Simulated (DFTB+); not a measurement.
Single-point calculation, with input and output: C$_{3}$H$_{6}$P (charge −1)

System: C$_{3}$H$_{6}$P, charge −1, SMILES C=CC[PH-].
Method: DFTB2, R-SCC, COSMO solvent acetone (DFTB+ 25.1).

The geometry comes from this level: GFN2-xTB.

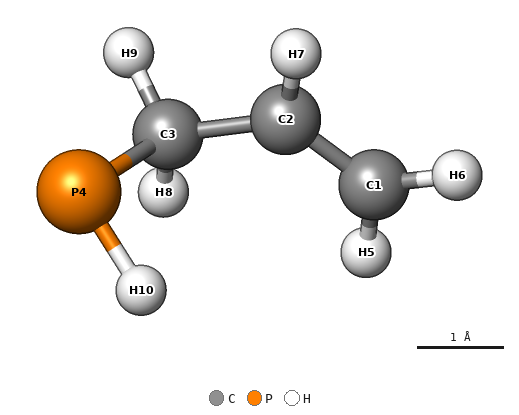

The structure as given in the input (ball-and-stick view, seen at a tilt; atoms are numbered from 1 in the order of the input). Bond lengths as drawn: C–C 1.33 to 1.47 Å, C–H 1.08 to 1.09 Å, C–P 1.89 Å and H–P 1.37 Å.

Input file (dftb_in.hsd):
```
# DFTB2 single point
Geometry = xyzFormat {
  <<< "input.xyz"
}

Hamiltonian = DFTB {
  SCC = Yes
  SlaterKosterFiles = Type2FileNames {
    Prefix = "slakos/"
    Separator = ""
    Suffix = ".spl"
    LowerCaseTypeName = Yes
  }
  MaxAngularMomentum {
    C = "p"
    P = "d"
    H = "s"
  }
  Charge = -1
  Solvation = Cosmo {
    Solvent = fromName {
      "acetone"
    }
    RadiiScaling {
      C = 1.1
      P = 1.1
      H = 1.1
    }
    AngularGrid = 50
    FreeEnergyShift [kcal/mol] = 0.0
    Solver = DomainDecomposition {
      MaxMoment = 10
      Accuracy = 1e-08
    }
  }
}

Options {
  WriteResultsTag = Yes
}

InputVersion = 25.1
```

File input.xyz:
```
10

C     -1.082430     1.050140     0.275870
C      0.002390     0.362020     0.614680
C      0.344870    -0.982460     0.124100
P      1.784430    -0.808120    -1.084500
H     -1.844820     0.623580    -0.357940
H     -1.242300     2.071010     0.591220
H      0.760900     0.830370     1.230660
H     -0.500920    -1.474960    -0.364870
H      0.720820    -1.623620     0.926790
H      1.057060    -0.047950    -1.956000
```

Launched with:
```bash
dftb+ > output.log
```

The program's output:
```
|  DFTB+ development version (commit: a23bfb2)

Reading input file 'dftb_in.hsd'
Parser version: 14

--------------------------------------------------------------------------------
Reading SK-files:
./slakos/cc.spl
./slakos/cp.spl
./slakos/ch.spl
./slakos/pp.spl
./slakos/ph.spl
./slakos/hh.spl
Done.

Processed input in HSD format written to 'dftb_pin.hsd'

Starting initialization...
--------------------------------------------------------------------------------
WARNING!
-> Dipole printed for a charged system : origin dependent quantity
OpenMP threads:              1
Chosen random seed:          1586119952
Current stacksize:           unlimited
Mode:                        Static calculation
Self consistent charges:     Yes
SCC-tolerance:                 0.100000E-04
Max. scc iterations:                    100
Shell resolved Hubbard:      No
Spin polarisation:           No
Nr. of up electrons:            12.000000
Nr. of down electrons:          12.000000
Periodic boundaries:         No
Electronic solver:           Relatively robust
Mixer:                       Broyden mixer
Mixing parameter:                  0.200000
Nr. of chrg. vec. in memory:            100
Max. SCC-cycles:                        100
Electronic temperature:              0.100000E-07 H      0.272114E-06 eV
Initial charges:             Set automatically (system chrg:  -0.100E+01)
Included shells:             C:  s, p
                             P:  s, p, d
                             H:  s
Solvation:                   conductor like screening model
Dielectric constant:           2.070000E+01
Free energy shift:             0.000000E+00 H      0.000000E+00 eV
Grid points:                   5.000000E+02 total            50 per atom
Solver:                      domain decomposition
SASA model:                  No
Solvated fields rescaled:    Yes
Extra options:
                             Mulliken analysis

--------------------------------------------------------------------------------

***  Geometry step: 0

 iSCC Total electronic   Diff electronic      SCC error
    1   -0.94315786E+01    0.00000000E+00    0.82542146E+00
    2   -0.94363220E+01   -0.94315786E+01    0.58723982E+00
    3   -0.94407655E+01   -0.47433720E-02    0.49672626E-01
    4   -0.94408376E+01   -0.44434813E-02    0.17473298E-01
    5   -0.94408387E+01   -0.72080496E-04    0.95953799E-02
    6   -0.94408400E+01   -0.11196071E-05    0.80934126E-03
    7   -0.94408400E+01   -0.13427554E-05    0.22758697E-03
    8   -0.94408400E+01   -0.12685263E-07    0.37010763E-04
    9   -0.94408400E+01   -0.23436062E-08    0.67976895E-05

Total Energy:                       -9.2749700621 H         -252.3848 eV
Extrapolated to 0K:                 -9.2749700621 H         -252.3848 eV
Total Mermin free energy:           -9.2749700621 H         -252.3848 eV
Force related energy:               -9.2749700621 H         -252.3848 eV

Cavity information written to dftbp.cosmo

--------------------------------------------------------------------------------
--------------------------------------------------------------------------------
SCC                                    +       0.16 ( 98.2%)       0.17 ( 98.3%)
--------------------------------------------------------------------------------
Missing                                +       0.00 (  1.8%)       0.00 (  1.7%)
Total                                  =       0.17 (100.0%)       0.17 (100.0%)
--------------------------------------------------------------------------------
```

File detailed.out:
```
Fermi distribution function

Calculation with static geometry

********************************************************************************
 iSCC Total electronic   Diff electronic      SCC error
    9   -0.94408400E+01   -0.23436062E-08    0.67976895E-05
********************************************************************************

 Total charge:    -1.00000000

 Atomic gross charges (e)
 Atom           Charge
    1      -0.28933672
    2      -0.04853408
    3      -0.10699961
    4      -0.79464705
    5       0.07501700
    6       0.07489359
    7       0.05913890
    8       0.02762978
    9       0.03703897
   10      -0.03420078

Nr. of electrons (up):     24.00000000
Atom populations (up)
 Atom       Population
    1       4.28933672
    2       4.04853408
    3       4.10699961
    4       5.79464705
    5       0.92498300
    6       0.92510641
    7       0.94086110
    8       0.97237022
    9       0.96296103
   10       1.03420078

l-shell populations (up)
 Atom Sh.   l       Population
    1   1   0       1.25488122
    1   2   1       3.03445550
    2   1   0       1.21773225
    2   2   1       2.83080183
    3   1   0       1.24658975
    3   2   1       2.86040986
    4   1   0       1.75430564
    4   2   1       4.02161238
    4   3   2       0.01872903
    5   1   0       0.92498300
    6   1   0       0.92510641
    7   1   0       0.94086110
    8   1   0       0.97237022
    9   1   0       0.96296103
   10   1   0       1.03420078

Orbital populations (up)
 Atom Sh.   l   m       Population  Label
    1   1   0   0       1.25488122  s
    1   2   1  -1       0.96855507  p_y
    1   2   1   0       1.07245943  p_z
    1   2   1   1       0.99344101  p_x
    2   1   0   0       1.21773225  s
    2   2   1  -1       0.95713798  p_y
    2   2   1   0       0.94396622  p_z
    2   2   1   1       0.92969763  p_x
    3   1   0   0       1.24658975  s
    3   2   1  -1       0.91483462  p_y
    3   2   1   0       0.97426146  p_z
    3   2   1   1       0.97131378  p_x
    4   1   0   0       1.75430564  s
    4   2   1  -1       1.68361456  p_y
    4   2   1   0       1.09088164  p_z
    4   2   1   1       1.24711618  p_x
    4   3   2  -2       0.00530032  d_xy
    4   3   2  -1       0.00760158  d_yz
    4   3   2   0       0.01202189  d_z2
    4   3   2   1      -0.01091206  d_xz
    4   3   2   2       0.00471730  d_x2-y2
    5   1   0   0       0.92498300  s
    6   1   0   0       0.92510641  s
    7   1   0   0       0.94086110  s
    8   1   0   0       0.97237022  s
    9   1   0   0       0.96296103  s
   10   1   0   0       1.03420078  s

Fermi level:                        -0.0655965522 H           -1.7850 eV
Band energy:                        -8.3094693553 H         -226.1122 eV
TS:                                  0.0000000000 H            0.0000 eV
Band free energy (E-TS):            -8.3094693553 H         -226.1122 eV
Extrapolated E(0K):                 -8.3094693553 H         -226.1122 eV
Input / Output electrons (q):     24.0000000000     24.0000000000

Energy H0:                          -9.4814405234 H         -258.0031 eV
Energy SCC:                          0.1563753217 H            4.2552 eV
Solvation energy:                   -0.1157748306 H           -3.1504 eV
Total Electronic energy:            -9.4408400323 H         -256.8983 eV
Repulsive energy:                    0.1658699702 H            4.5136 eV
Total energy:                       -9.2749700621 H         -252.3848 eV
Extrapolated to 0:                  -9.2749700621 H         -252.3848 eV
Total Mermin free energy:           -9.2749700621 H         -252.3848 eV
Force related energy:               -9.2749700621 H         -252.3848 eV

Non-constrained calculation

SCC converged

Warning: dipole moment is not defined absolutely!
Dipole moment:   -3.74073503    1.59869985    2.54690752 au
Dipole moment:   -9.50800082    4.06349002    6.47359373 Debye
```

File band.out:
```
 KPT            1  SPIN            1  KWEIGHT    1.0000000000000000
     1    -17.6027  2.00000
     2    -15.0922  2.00000
     3    -12.4689  2.00000
     4    -11.5708  2.00000
     5     -9.8859  2.00000
     6     -9.1229  2.00000
     7     -8.1972  2.00000
     8     -7.5072  2.00000
     9     -7.3150  2.00000
    10     -6.0004  2.00000
    11     -5.1988  2.00000
    12     -3.0941  2.00000
    13     -0.4758  0.00000
    14      0.6440  0.00000
    15      1.9394  0.00000
    16      2.7924  0.00000
    17      3.1600  0.00000
    18      3.5984  0.00000
    19      8.5369  0.00000
    20     10.6960  0.00000
    21     11.1584  0.00000
    22     12.7793  0.00000
    23     13.6190  0.00000
    24     14.8396  0.00000
    25     17.8791  0.00000
    26     20.6591  0.00000
    27     27.5954  0.00000
```

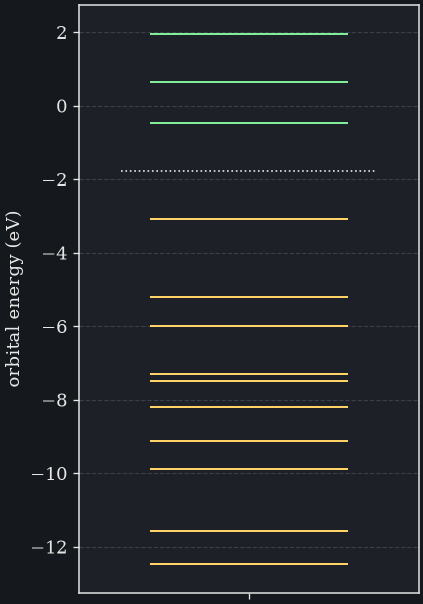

Orbital energies near the frontier; the dotted line parts filled from empty levels, and levels within 0.02 eV of each other stand side by side. Highest filled −3.09 eV, lowest empty −0.48 eV, 2.61 eV apart.

Summary:

- outcome: converged
- total energy: −9.274970 hartree
- solvation energy: −0.115775 hartree
- basis functions: 27
- HOMO: −3.09 eV
- LUMO: −0.48 eV
- hardware: 1 thread of Intel Xeon @ 2.50GHz (Skylake/Cascade Lake), 32 GiB of memory available, shared host
- peak memory: 0.07 GiB

Notes:

Settings chosen away from the usual ones: angular_grid.

The DFTB+ run behind this (10 atoms in its input) took 0.26 s (wall time) on one thread of Intel Xeon Platinum 8259CL (Skylake/Cascade Lake). The machine was shared with other jobs, which can slow a run.
